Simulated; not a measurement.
## BNH$_{3}$ClO: molecular dynamics (part 1 of 3)

System: BNH$_{3}$ClO.
Method: RKS PBE0-D4/def2-SVP.

It belongs to a series of runs on one base structure; here: dynamics from the start. Figures and captions count atoms from 1; the log counts them from 0 in places.

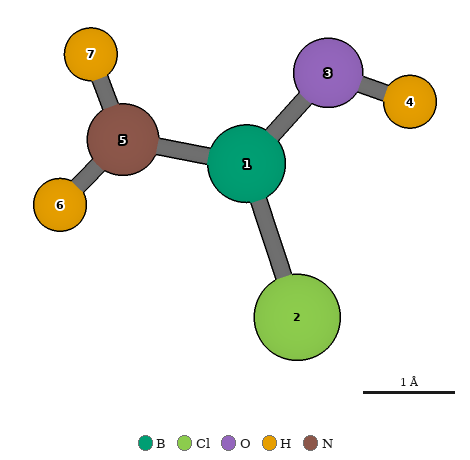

The structure as given in the input (ball-and-stick view, seen at a tilt; atoms are numbered from 1 in the order of the input). Bond lengths as drawn: B–Cl 1.79 Å, B–N 1.40 Å, B–O 1.36 Å, H–N 1.01 Å and H–O 0.96 Å.

Input file:
```yaml
crystal:
  periodic: [false, false, false]
  atoms:
    - { symbol: B, position_ang: [-0.08859, -0.192176, -0.167917] }
    - { symbol: Cl, position_ang: [0.048377, -0.514163, 1.591564] }
    - { symbol: O, position_ang: [1.029331, -0.163632, -0.938636] }
    - { symbol: H, position_ang: [1.830194, -0.329362, -0.433466] }
    - { symbol: "N", position_ang: [-1.351057, 0.025823, -0.722678] }
    - { symbol: H, position_ang: [-2.200622, 0.011494, -0.179531] }
    - { symbol: H, position_ang: [-1.470533, 0.210116, -1.709235] }
basis:
  gaussian: { orbitals: def2-SVP }
hamiltonian:
  xc: pbe0
  dispersion: d4
md:
  timestep: 0.5
  n_steps: 250
  ensemble: nvt_nose_hoover
  temperature: 400.0
  initial_velocities: maxwell_boltzmann
  seed: 736063
  masses: [{ species: H, mass: 2.014 }]
```

Launch command:
```bash
dft run input.yaml --threads 2 --pin off --max-ram 3072MiB --backend cpu --events-out ev --progress --plain --runs-dir out
```

What the program printed:
```
Engine: dft, aarch64-unknown-linux-gnu
Functional definition: PBE0
  parameter a = 0.25
  parameter kappa = 0.804
  parameter beta = 0.06672455060314922
  exchange = (1 - a)*pbe_x(kappa = kappa, mu = beta*pi^2/3) + a*exact_x
  correlation = pbe_c(beta = beta)
801 factors; integrals over basis functions are off by at most 4.4e-4 eV
mean field evaluation 1: about -16766.1155 eV, gradient 6.0e1 eV
mean field evaluation 2: about -16760.6747 eV, gradient 7.9e1 eV
mean field evaluation 4: about -16772.8304 eV, gradient 1.9e0 eV
mean field evaluation 8: about -16772.8873 eV, gradient 1.5e-1 eV
mean field -16772.88731274 eV, -616.3922396717 hartree, gradient 1.8e-5 eV, S^2 0.000000; 0 other end points of the search recorded, 0 dependent functions left out
the calculation of the forces begins
reference -16772.88733263 eV, -616.3922404027 hartree; 20, 20 occupied and 55, 55 virtual orbitals, 801 factors
md step     0: t =     0.00 fs  T =   400.0 K  F+E_penalty+E_count = -16772.98632416 eV  E_kin = 0.258520 eV  conserved = -16772.72780416 eV  (25 SCF iters)
these checks for a lower state are left out or cut short: starts, cluster_reference, orbital_swaps, neighbouring_geometries, increment
801 factors; integrals over basis functions are off by at most 4.2e-4 eV
mean field evaluation 16: about -16772.8324 eV, gradient 8.9e-1 eV
mean field -16772.88428474 eV, -616.3921283948 hartree, gradient 1.3e-5 eV, S^2 0.000000; 0 other end points of the search recorded, 0 dependent functions left out
the calculation of the forces begins
reference -16772.88430461 eV, -616.3921291251 hartree; 20, 20 occupied and 55, 55 virtual orbitals, 801 factors
md step     1: t =     0.50 fs  T =   395.4 K  F+E_penalty+E_count = -16772.98327322 eV  E_kin = 0.255515 eV  conserved = -16772.72775817 eV  (31 SCF iters)
[... from here on the SCF iterations and repeated set-up lines of each step are left out, up to the last step ...]
md step     2: t =     1.00 fs  T =   382.1 K  F+E_penalty+E_count = -16772.97461042 eV  E_kin = 0.246970 eV  conserved = -16772.72764092 eV  (31 SCF iters)
md step     3: t =     1.50 fs  T =   363.1 K  F+E_penalty+E_count = -16772.96215041 eV  E_kin = 0.234669 eV  conserved = -16772.72748256 eV  (31 SCF iters)
md step     4: t =     2.00 fs  T =   342.0 K  F+E_penalty+E_count = -16772.94834819 eV  E_kin = 0.221023 eV  conserved = -16772.72732755 eV  (31 SCF iters)
md step     5: t =     2.50 fs  T =   322.4 K  F+E_penalty+E_count = -16772.93561000 eV  E_kin = 0.208395 eV  conserved = -16772.72722062 eV  (32 SCF iters)
md step     6: t =     3.00 fs  T =   307.0 K  F+E_penalty+E_count = -16772.92560245 eV  E_kin = 0.198422 eV  conserved = -16772.72719116 eV  (31 SCF iters)
md step     7: t =     3.50 fs  T =   296.4 K  F+E_penalty+E_count = -16772.91879791 eV  E_kin = 0.191573 eV  conserved = -16772.72724255 eV  (31 SCF iters)
md step     8: t =     4.00 fs  T =   289.5 K  F+E_penalty+E_count = -16772.91441870 eV  E_kin = 0.187094 eV  conserved = -16772.72735167 eV  (31 SCF iters)
md step     9: t =     4.50 fs  T =   283.7 K  F+E_penalty+E_count = -16772.91078709 eV  E_kin = 0.183347 eV  conserved = -16772.72747888 eV  (31 SCF iters)
md step    10: t =     5.00 fs  T =   276.0 K  F+E_penalty+E_count = -16772.90593272 eV  E_kin = 0.178402 eV  conserved = -16772.72758312 eV  (31 SCF iters)
md step    11: t =     5.50 fs  T =   264.1 K  F+E_penalty+E_count = -16772.89823126 eV  E_kin = 0.170666 eV  conserved = -16772.72763427 eV  (31 SCF iters)
md step    12: t =     6.00 fs  T =   246.5 K  F+E_penalty+E_count = -16772.88687803 eV  E_kin = 0.159345 eV  conserved = -16772.72762004 eV  (30 SCF iters)
md step    13: t =     6.50 fs  T =   223.8 K  F+E_penalty+E_count = -16772.87209036 eV  E_kin = 0.144652 eV  conserved = -16772.72754565 eV  (31 SCF iters)
md step    14: t =     7.00 fs  T =   197.6 K  F+E_penalty+E_count = -16772.85503346 eV  E_kin = 0.127731 eV  conserved = -16772.72743008 eV  (24 SCF iters)
md step    15: t =     7.50 fs  T =   170.8 K  F+E_penalty+E_count = -16772.83752687 eV  E_kin = 0.110375 eV  conserved = -16772.72730025 eV  (24 SCF iters)
md step    16: t =     8.00 fs  T =   146.4 K  F+E_penalty+E_count = -16772.82161852 eV  E_kin = 0.094603 eV  conserved = -16772.72718548 eV  (26 SCF iters)
md step    17: t =     8.50 fs  T =   127.2 K  F+E_penalty+E_count = -16772.80911952 eV  E_kin = 0.082198 eV  conserved = -16772.72711157 eV  (23 SCF iters)
md step    18: t =     9.00 fs  T =   115.0 K  F+E_penalty+E_count = -16772.80119424 eV  E_kin = 0.074311 eV  conserved = -16772.72709518 eV  (23 SCF iters)
md step    19: t =     9.50 fs  T =   110.1 K  F+E_penalty+E_count = -16772.79809457 eV  E_kin = 0.071188 eV  conserved = -16772.72714054 eV  (23 SCF iters)
md step    20: t =    10.00 fs  T =   111.6 K  F+E_penalty+E_count = -16772.79909999 eV  E_kin = 0.072122 eV  conserved = -16772.72723675 eV  (23 SCF iters)
md step    21: t =    10.50 fs  T =   117.0 K  F+E_penalty+E_count = -16772.80268909 eV  E_kin = 0.075615 eV  conserved = -16772.72736071 eV  (24 SCF iters)
md step    22: t =    11.00 fs  T =   123.4 K  F+E_penalty+E_count = -16772.80690693 eV  E_kin = 0.079744 eV  conserved = -16772.72748203 eV  (24 SCF iters)
md step    23: t =    11.50 fs  T =   127.9 K  F+E_penalty+E_count = -16772.80984730 eV  E_kin = 0.082633 eV  conserved = -16772.72756980 eV  (25 SCF iters)
md step    24: t =    12.00 fs  T =   128.3 K  F+E_penalty+E_count = -16772.81013988 eV  E_kin = 0.082935 eV  conserved = -16772.72760023 eV  (24 SCF iters)
md step    25: t =    12.50 fs  T =   124.1 K  F+E_penalty+E_count = -16772.80732444 eV  E_kin = 0.080200 eV  conserved = -16772.72756272 eV  (24 SCF iters)
md step    26: t =    13.00 fs  T =   116.1 K  F+E_penalty+E_count = -16772.80201222 eV  E_kin = 0.075029 eV  conserved = -16772.72746414 eV  (23 SCF iters)
md step    27: t =    13.50 fs  T =   106.7 K  F+E_penalty+E_count = -16772.79577026 eV  E_kin = 0.068964 eV  conserved = -16772.72732943 eV  (23 SCF iters)
md step    28: t =    14.00 fs  T =    99.2 K  F+E_penalty+E_count = -16772.79072536 eV  E_kin = 0.064094 eV  conserved = -16772.72719641 eV  (23 SCF iters)
md step    29: t =    14.50 fs  T =    96.7 K  F+E_penalty+E_count = -16772.78896947 eV  E_kin = 0.062471 eV  conserved = -16772.72710550 eV  (23 SCF iters)
md step    30: t =    15.00 fs  T =   101.3 K  F+E_penalty+E_count = -16772.79193068 eV  E_kin = 0.065496 eV  conserved = -16772.72708624 eV  (23 SCF iters)
md step    31: t =    15.50 fs  T =   113.7 K  F+E_penalty+E_count = -16772.79991623 eV  E_kin = 0.073473 eV  conserved = -16772.72714621 eV  (23 SCF iters)
md step    32: t =    16.00 fs  T =   132.3 K  F+E_penalty+E_count = -16772.81199480 eV  E_kin = 0.085492 eV  conserved = -16772.72726796 eV  (23 SCF iters)
md step    33: t =    16.50 fs  T =   154.2 K  F+E_penalty+E_count = -16772.82626480 eV  E_kin = 0.099689 eV  conserved = -16772.72741564 eV  (23 SCF iters)
md step    34: t =    17.00 fs  T =   176.1 K  F+E_penalty+E_count = -16772.84040847 eV  E_kin = 0.113791 eV  conserved = -16772.72754792 eV  (23 SCF iters)
md step    35: t =    17.50 fs  T =   194.5 K  F+E_penalty+E_count = -16772.85233393 eV  E_kin = 0.125737 eV  conserved = -16772.72763158 eV  (23 SCF iters)
md step    36: t =    18.00 fs  T =   207.6 K  F+E_penalty+E_count = -16772.86069917 eV  E_kin = 0.134200 eV  conserved = -16772.72764992 eV  (24 SCF iters)
md step    37: t =    18.50 fs  T =   214.8 K  F+E_penalty+E_count = -16772.86518424 eV  E_kin = 0.138857 eV  conserved = -16772.72760446 eV  (24 SCF iters)
md step    38: t =    19.00 fs  T =   217.2 K  F+E_penalty+E_count = -16772.86647586 eV  E_kin = 0.140373 eV  conserved = -16772.72751217 eV  (23 SCF iters)
md step    39: t =    19.50 fs  T =   216.9 K  F+E_penalty+E_count = -16772.86600589 eV  E_kin = 0.140151 eV  conserved = -16772.72739982 eV  (26 SCF iters)
md step    40: t =    20.00 fs  T =   216.5 K  F+E_penalty+E_count = -16772.86553038 eV  E_kin = 0.139917 eV  conserved = -16772.72729754 eV  (23 SCF iters)
md step    41: t =    20.50 fs  T =   218.5 K  F+E_penalty+E_count = -16772.86665265 eV  E_kin = 0.141248 eV  conserved = -16772.72723218 eV  (23 SCF iters)
md step    42: t =    21.00 fs  T =   224.6 K  F+E_penalty+E_count = -16772.87039670 eV  E_kin = 0.145152 eV  conserved = -16772.72722152 eV  (23 SCF iters)
md step    43: t =    21.50 fs  T =   234.9 K  F+E_penalty+E_count = -16772.87692533 eV  E_kin = 0.151790 eV  conserved = -16772.72726988 eV  (23 SCF iters)
md step    44: t =    22.00 fs  T =   248.2 K  F+E_penalty+E_count = -16772.88547013 eV  E_kin = 0.160407 eV  conserved = -16772.72736728 eV  (23 SCF iters)
md step    45: t =    22.50 fs  T =   262.2 K  F+E_penalty+E_count = -16772.89449082 eV  E_kin = 0.169486 eV  conserved = -16772.72749142 eV  (23 SCF iters)
md step    46: t =    23.00 fs  T =   274.0 K  F+E_penalty+E_count = -16772.90202866 eV  E_kin = 0.177097 eV  conserved = -16772.72761335 eV  (23 SCF iters)
md step    47: t =    23.50 fs  T =   280.6 K  F+E_penalty+E_count = -16772.90616796 eV  E_kin = 0.181351 eV  conserved = -16772.72770304 eV  (31 SCF iters)
md step    48: t =    24.00 fs  T =   279.8 K  F+E_penalty+E_count = -16772.90550321 eV  E_kin = 0.180862 eV  conserved = -16772.72773803 eV  (32 SCF iters)
md step    49: t =    24.50 fs  T =   270.9 K  F+E_penalty+E_count = -16772.89949870 eV  E_kin = 0.175097 eV  conserved = -16772.72770730 eV  (31 SCF iters)
md step    50: t =    25.00 fs  T =   254.6 K  F+E_penalty+E_count = -16772.88865950 eV  E_kin = 0.164552 eV  conserved = -16772.72761515 eV  (24 SCF iters)
md step    51: t =    25.50 fs  T =   233.1 K  F+E_penalty+E_count = -16772.87445904 eV  E_kin = 0.150676 eV  conserved = -16772.72748154 eV  (24 SCF iters)
md step    52: t =    26.00 fs  T =   209.7 K  F+E_penalty+E_count = -16772.85901837 eV  E_kin = 0.135555 eV  conserved = -16772.72733905 eV  (23 SCF iters)
md step    53: t =    26.50 fs  T =   187.8 K  F+E_penalty+E_count = -16772.84459163 eV  E_kin = 0.121404 eV  conserved = -16772.72722488 eV  (23 SCF iters)
md step    54: t =    27.00 fs  T =   170.2 K  F+E_penalty+E_count = -16772.83298140 eV  E_kin = 0.109997 eV  conserved = -16772.72717031 eV  (23 SCF iters)
md step    55: t =    27.50 fs  T =   158.1 K  F+E_penalty+E_count = -16772.82505357 eV  E_kin = 0.102190 eV  conserved = -16772.72718925 eV  (23 SCF iters)
md step    56: t =    28.00 fs  T =   151.2 K  F+E_penalty+E_count = -16772.82052133 eV  E_kin = 0.097710 eV  conserved = -16772.72727272 eV  (23 SCF iters)
md step    57: t =    28.50 fs  T =   147.4 K  F+E_penalty+E_count = -16772.81808666 eV  E_kin = 0.095290 eV  conserved = -16772.72739088 eV  (23 SCF iters)
md step    58: t =    29.00 fs  T =   144.1 K  F+E_penalty+E_count = -16772.81590228 eV  E_kin = 0.093126 eV  conserved = -16772.72750381 eV  (23 SCF iters)
md step    59: t =    29.50 fs  T =   138.4 K  F+E_penalty+E_count = -16772.81219307 eV  E_kin = 0.089478 eV  conserved = -16772.72757473 eV  (24 SCF iters)
md step    60: t =    30.00 fs  T =   128.8 K  F+E_penalty+E_count = -16772.80582946 eV  E_kin = 0.083236 eV  conserved = -16772.72758176 eV  (24 SCF iters)
md step    61: t =    30.50 fs  T =   114.9 K  F+E_penalty+E_count = -16772.79667679 eV  E_kin = 0.074262 eV  conserved = -16772.72752243 eV  (26 SCF iters)
md step    62: t =    31.00 fs  T =    98.2 K  F+E_penalty+E_count = -16772.78564070 eV  E_kin = 0.063443 eV  conserved = -16772.72741303 eV  (23 SCF iters)
md step    63: t =    31.50 fs  T =    81.1 K  F+E_penalty+E_count = -16772.77441993 eV  E_kin = 0.052445 eV  conserved = -16772.72728244 eV  (23 SCF iters)
md step    64: t =    32.00 fs  T =    67.0 K  F+E_penalty+E_count = -16772.76505404 eV  E_kin = 0.043276 eV  conserved = -16772.72716451 eV  (23 SCF iters)
md step    65: t =    32.50 fs  T =    58.4 K  F+E_penalty+E_count = -16772.75939095 eV  E_kin = 0.037756 eV  conserved = -16772.72708923 eV  (23 SCF iters)
md step    66: t =    33.00 fs  T =    57.3 K  F+E_penalty+E_count = -16772.75861423 eV  E_kin = 0.037059 eV  conserved = -16772.72707487 eV  (23 SCF iters)
md step    67: t =    33.50 fs  T =    64.1 K  F+E_penalty+E_count = -16772.76295348 eV  E_kin = 0.041419 eV  conserved = -16772.72712332 eV  (23 SCF iters)
md step    68: t =    34.00 fs  T =    77.5 K  F+E_penalty+E_count = -16772.77165203 eV  E_kin = 0.050105 eV  conserved = -16772.72721974 eV  (23 SCF iters)
md step    69: t =    34.50 fs  T =    95.4 K  F+E_penalty+E_count = -16772.78319410 eV  E_kin = 0.061633 eV  conserved = -16772.72733791 eV  (23 SCF iters)
md step    70: t =    35.00 fs  T =   114.8 K  F+E_penalty+E_count = -16772.79571552 eV  E_kin = 0.074174 eV  conserved = -16772.72744778 eV  (23 SCF iters)
md step    71: t =    35.50 fs  T =   133.1 K  F+E_penalty+E_count = -16772.80747660 eV  E_kin = 0.086014 eV  conserved = -16772.72752366 eV  (23 SCF iters)
md step    72: t =    36.00 fs  T =   148.5 K  F+E_penalty+E_count = -16772.81726958 eV  E_kin = 0.095961 eV  conserved = -16772.72755029 eV  (23 SCF iters)
md step    73: t =    36.50 fs  T =   160.3 K  F+E_penalty+E_count = -16772.82466547 eV  E_kin = 0.103583 eV  conserved = -16772.72752476 eV  (23 SCF iters)
md step    74: t =    37.00 fs  T =   169.1 K  F+E_penalty+E_count = -16772.83006069 eV  E_kin = 0.109264 eV  conserved = -16772.72745701 eV  (23 SCF iters)
md step    75: t =    37.50 fs  T =   176.5 K  F+E_penalty+E_count = -16772.83452675 eV  E_kin = 0.114053 eV  conserved = -16772.72736583 eV  (23 SCF iters)
md step    76: t =    38.00 fs  T =   184.7 K  F+E_penalty+E_count = -16772.83950811 eV  E_kin = 0.119371 eV  conserved = -16772.72727608 eV  (23 SCF iters)
md step    77: t =    38.50 fs  T =   195.9 K  F+E_penalty+E_count = -16772.84642575 eV  E_kin = 0.126614 eV  conserved = -16772.72721356 eV  (23 SCF iters)
md step    78: t =    39.00 fs  T =   211.6 K  F+E_penalty+E_count = -16772.85626718 eV  E_kin = 0.136756 eV  conserved = -16772.72719914 eV  (23 SCF iters)
md step    79: t =    39.50 fs  T =   232.1 K  F+E_penalty+E_count = -16772.86925980 eV  E_kin = 0.150021 eV  conserved = -16772.72724200 eV  (23 SCF iters)
md step    80: t =    40.00 fs  T =   256.5 K  F+E_penalty+E_count = -16772.88473019 eV  E_kin = 0.165749 eV  conserved = -16772.72733499 eV  (22 SCF iters)
md step    81: t =    40.50 fs  T =   282.4 K  F+E_penalty+E_count = -16772.90121723 eV  E_kin = 0.182506 eV  conserved = -16772.72745526 eV  (31 SCF iters)
md step    82: t =    41.00 fs  T =   307.0 K  F+E_penalty+E_count = -16772.91682731 eV  E_kin = 0.198431 eV  conserved = -16772.72757100 eV  (31 SCF iters)
md step    83: t =    41.50 fs  T =   327.6 K  F+E_penalty+E_count = -16772.92972885 eV  E_kin = 0.211719 eV  conserved = -16772.72765141 eV  (26 SCF iters)
md step    84: t =    42.00 fs  T =   342.1 K  F+E_penalty+E_count = -16772.93862995 eV  E_kin = 0.221091 eV  conserved = -16772.72767657 eV  (30 SCF iters)
md step    85: t =    42.50 fs  T =   349.8 K  F+E_penalty+E_count = -16772.94309167 eV  E_kin = 0.226100 eV  conserved = -16772.72764318 eV  (31 SCF iters)
md step    86: t =    43.00 fs  T =   351.5 K  F+E_penalty+E_count = -16772.94358960 eV  E_kin = 0.227202 eV  conserved = -16772.72756334 eV  (31 SCF iters)
md step    87: t =    43.50 fs  T =   349.0 K  F+E_penalty+E_count = -16772.94132393 eV  E_kin = 0.225564 eV  conserved = -16772.72746177 eV  (31 SCF iters)
md step    88: t =    44.00 fs  T =   344.6 K  F+E_penalty+E_count = -16772.93783877 eV  E_kin = 0.222695 eV  conserved = -16772.72736777 eV  (31 SCF iters)
md step    89: t =    44.50 fs  T =   340.4 K  F+E_penalty+E_count = -16772.93456760 eV  E_kin = 0.220003 eV  conserved = -16772.72730677 eV  (31 SCF iters)
md step    90: t =    45.00 fs  T =   337.9 K  F+E_penalty+E_count = -16772.93243576 eV  E_kin = 0.218401 eV  conserved = -16772.72729308 eV  (31 SCF iters)
md step    91: t =    45.50 fs  T =   337.4 K  F+E_penalty+E_count = -16772.93163380 eV  E_kin = 0.218083 eV  conserved = -16772.72732623 eV  (31 SCF iters)
md step    92: t =    46.00 fs  T =   338.1 K  F+E_penalty+E_count = -16772.93161978 eV  E_kin = 0.218522 eV  conserved = -16772.72739211 eV  (31 SCF iters)
md step    93: t =    46.50 fs  T =   338.4 K  F+E_penalty+E_count = -16772.93133336 eV  E_kin = 0.218681 eV  conserved = -16772.72746878 eV  (31 SCF iters)
md step    94: t =    47.00 fs  T =   336.3 K  F+E_penalty+E_count = -16772.92953599 eV  E_kin = 0.217343 eV  conserved = -16772.72753374 eV  (32 SCF iters)
md step    95: t =    47.50 fs  T =   330.3 K  F+E_penalty+E_count = -16772.92516380 eV  E_kin = 0.213454 eV  conserved = -16772.72757053 eV  (31 SCF iters)
md step    96: t =    48.00 fs  T =   319.3 K  F+E_penalty+E_count = -16772.91759539 eV  E_kin = 0.206395 eV  conserved = -16772.72757110 eV  (31 SCF iters)
md step    97: t =    48.50 fs  T =   303.4 K  F+E_penalty+E_count = -16772.90678818 eV  E_kin = 0.196114 eV  conserved = -16772.72753555 eV  (31 SCF iters)
md step    98: t =    49.00 fs  T =   283.4 K  F+E_penalty+E_count = -16772.89328461 eV  E_kin = 0.183143 eV  conserved = -16772.72747010 eV  (31 SCF iters)
md step    99: t =    49.50 fs  T =   260.7 K  F+E_penalty+E_count = -16772.87811551 eV  E_kin = 0.168494 eV  conserved = -16772.72738545 eV  (31 SCF iters)
md step   100: t =    50.00 fs  T =   237.5 K  F+E_penalty+E_count = -16772.86262584 eV  E_kin = 0.153496 eV  conserved = -16772.72729627 eV  (26 SCF iters)
md step   101: t =    50.50 fs  T =   215.9 K  F+E_penalty+E_count = -16772.84823455 eV  E_kin = 0.139550 eV  conserved = -16772.72722039 eV  (23 SCF iters)
md step   102: t =    51.00 fs  T =   197.8 K  F+E_penalty+E_count = -16772.83614615 eV  E_kin = 0.127847 eV  conserved = -16772.72717616 eV  (23 SCF iters)
md step   103: t =    51.50 fs  T =   184.3 K  F+E_penalty+E_count = -16772.82706255 eV  E_kin = 0.119082 eV  conserved = -16772.72717645 eV  (23 SCF iters)
md step   104: t =    52.00 fs  T =   175.2 K  F+E_penalty+E_count = -16772.82098575 eV  E_kin = 0.113263 eV  conserved = -16772.72722227 eV  (23 SCF iters)
md step   105: t =    52.50 fs  T =   169.7 K  F+E_penalty+E_count = -16772.81720617 eV  E_kin = 0.109701 eV  conserved = -16772.72729953 eV  (23 SCF iters)
md step   106: t =    53.00 fs  T =   165.9 K  F+E_penalty+E_count = -16772.81452098 eV  E_kin = 0.107223 eV  conserved = -16772.72738278 eV  (23 SCF iters)
md step   107: t =    53.50 fs  T =   161.8 K  F+E_penalty+E_count = -16772.81162982 eV  E_kin = 0.104559 eV  conserved = -16772.72744324 eV  (23 SCF iters)
md step   108: t =    54.00 fs  T =   155.9 K  F+E_penalty+E_count = -16772.80757893 eV  E_kin = 0.100774 eV  conserved = -16772.72745938 eV  (23 SCF iters)
md step   109: t =    54.50 fs  T =   147.9 K  F+E_penalty+E_count = -16772.80209507 eV  E_kin = 0.095599 eV  conserved = -16772.72742423 eV  (23 SCF iters)
md step   110: t =    55.00 fs  T =   138.5 K  F+E_penalty+E_count = -16772.79569475 eV  E_kin = 0.089536 eV  conserved = -16772.72734834 eV  (24 SCF iters)
md step   111: t =    55.50 fs  T =   129.5 K  F+E_penalty+E_count = -16772.78953040 eV  E_kin = 0.083713 eV  conserved = -16772.72725494 eV  (23 SCF iters)
md step   112: t =    56.00 fs  T =   123.1 K  F+E_penalty+E_count = -16772.78503196 eV  E_kin = 0.079533 eV  conserved = -16772.72717289 eV  (24 SCF iters)
md step   113: t =    56.50 fs  T =   121.1 K  F+E_penalty+E_count = -16772.78346315 eV  E_kin = 0.078242 eV  conserved = -16772.72712665 eV  (23 SCF iters)
md step   114: t =    57.00 fs  T =   124.6 K  F+E_penalty+E_count = -16772.78554328 eV  E_kin = 0.080557 eV  conserved = -16772.72712804 eV  (23 SCF iters)
md step   115: t =    57.50 fs  T =   133.8 K  F+E_penalty+E_count = -16772.79125845 eV  E_kin = 0.086479 eV  conserved = -16772.72717354 eV  (23 SCF iters)
md step   116: t =    58.00 fs  T =   147.5 K  F+E_penalty+E_count = -16772.79991062 eV  E_kin = 0.095336 eV  conserved = -16772.72724677 eV  (23 SCF iters)
md step   117: t =    58.50 fs  T =   164.0 K  F+E_penalty+E_count = -16772.81036451 eV  E_kin = 0.106023 eV  conserved = -16772.72732584 eV  (23 SCF iters)
md step   118: t =    59.00 fs  T =   181.5 K  F+E_penalty+E_count = -16772.82138354 eV  E_kin = 0.117326 eV  conserved = -16772.72739134 eV  (23 SCF iters)
md step   119: t =    59.50 fs  T =   198.4 K  F+E_penalty+E_count = -16772.83193252 eV  E_kin = 0.128222 eV  conserved = -16772.72743188 eV  (24 SCF iters)
md step   120: t =    60.00 fs  T =   213.6 K  F+E_penalty+E_count = -16772.84136290 eV  E_kin = 0.138065 eV  conserved = -16772.72744486 eV  (23 SCF iters)
```

Run time: the PBE0-D4/def2-SVP dynamics run behind this (7 atoms in its input) took 5.5 min on 2 threads of Arm Neoverse V1, with a peak memory of 0.14 GiB. The host was shared, and the program was a development build.
